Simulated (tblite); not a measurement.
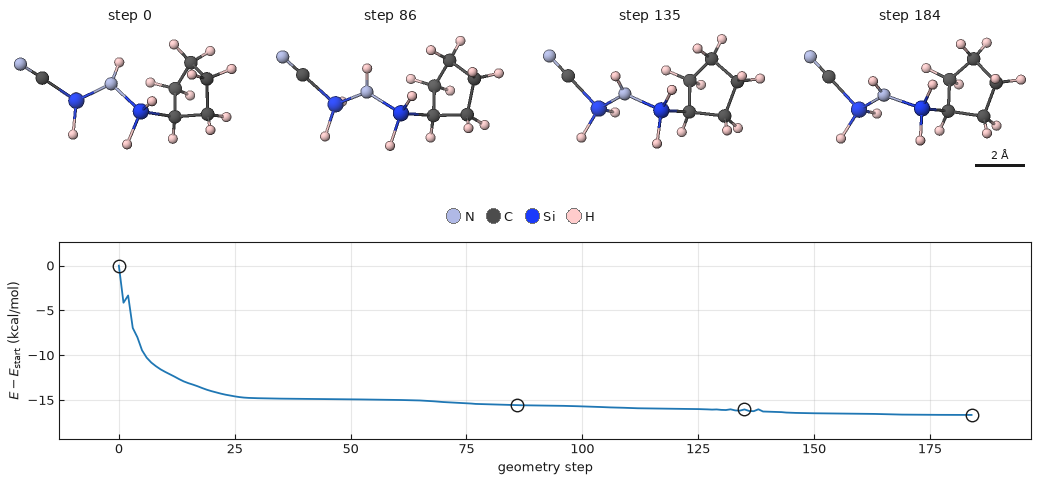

Frames of a relaxation of C₆H₁₄N₂Si₂, marked on the history of the run. The picture is a ball-and-stick view, seen at a tilt.

Level of theory: GFN2-xTB geometry optimisation, gas phase (tblite 0.8.0). 

What happens along the run?

Answer. The largest move after the best rigid fit is that of an H atom, 2.03 Å. By element the largest moves are H 2.03 Å, N 1.60 Å, C 1.00 Å, Si 0.43 Å. Some distances before and after: N–Si 1.782 → 1.726 Å, C–Si 1.851 → 1.900 Å, C–Si 1.829 → 1.870 Å, C–C 1.492 → 1.530 Å. Bond angles that change, for instance: Si–N–Si 115.6° → 129.5°, N–Si–C 115.8° → 108.2°, H–C–H 114.6° → 107.9°. Among other motions, torsion angles change about C–Si by about 35°. After 184 geometry steps the energy has fallen by 16.7 kcal/mol. From step 0 to 86: an H atom moves most (0.97 Å), energy −15.6 kcal/mol. From step 86 to 135: an N atom moves most (0.94 Å), energy −0.48 kcal/mol. From step 135 to 184: an H atom moves most (0.32 Å), energy −0.62 kcal/mol.

```tsv
step	E − E(0), kcal/mol
0	0.00
1	-4.14
2	-3.33
3	-6.95
4	-7.99
5	-9.44
6	-10.26
7	-10.81
8	-11.22
9	-11.57
10	-11.85
19	-13.84
28	-14.75
37	-14.85
47	-14.90
56	-14.95
65	-15.04
74	-15.34
83	-15.52
92	-15.61
102	-15.73
111	-15.89
120	-15.97
129	-16.04
138	-16.02
147	-16.44
157	-16.50
166	-16.58
175	-16.64
184	-16.65
```

Timing: the GFN2-xTB geometry optimisation behind this (24 atoms in its input) needed 3.7 s of wall time on one thread of Arm Neoverse N1, with a peak memory of 0.18 GiB. The host was shared, so the time is rough.
